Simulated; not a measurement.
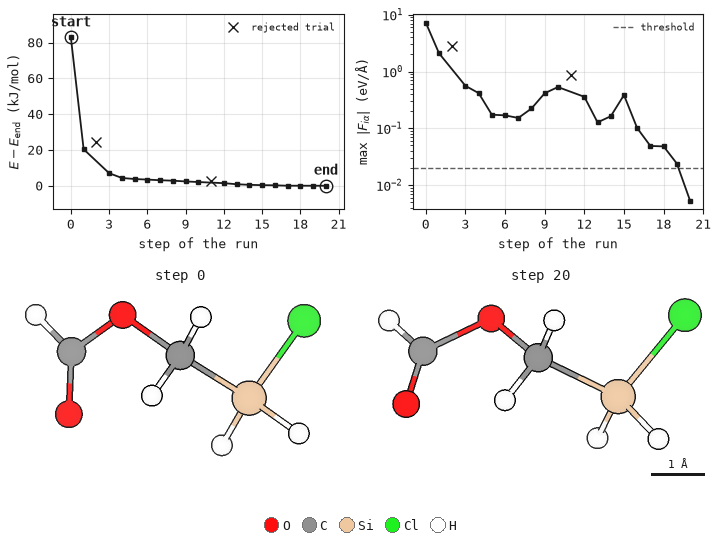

First and last geometry of a relaxation of C$_{2}$H$_{5}$ClO$_{2}$Si, with the history of the run. Style: ball-and-stick. Shown from a free direction.

The run prepares the start of a later molecular dynamics calculation, from a guessed geometry.

Level of theory: UKS PBE/STO-3G. Settings: collinear spin; force threshold 0.02 eV/Å; at most 40 steps.

Question: Read the history and describe the run.

Answer: It converged. The energy falls by 82.8 kJ/mol in 18 accepted moves (20 points after the start). The largest force component goes from 7.3 to 0.0053 eV/Å. The line search rejected the trial steps at points 2, 11 of the run, counted from 0. The atom that moves furthest after the best rigid fit is an O atom (0.96 Å). Largest moves by element: O 0.96 Å, Cl 0.49 Å, H 0.37 Å, C 0.23 Å, Si 0.18 Å. Some distances before and after: C–O 1.334 → 1.440 Å, C–Si 1.810 → 1.899 Å, C–O 1.190 → 1.260 Å, Cl–Si 2.065 → 2.112 Å. Bond angles that change, for instance: O–C–Si 122.4° → 112.2°, C–O–C 117.3° → 108.5°, O–C–H 101.9° → 107.7°. Among other motions, groups turn about C–O by about 45°. The run took 3.4 min on 1 thread of Intel(R) Xeon(R) Processor @ 2.50GHz (Skylake/Cascade Lake), on a shared host, peak memory 0.18 GiB.

Limits of the set-up: STO-3G is a minimal basis, so the numbers are rough.
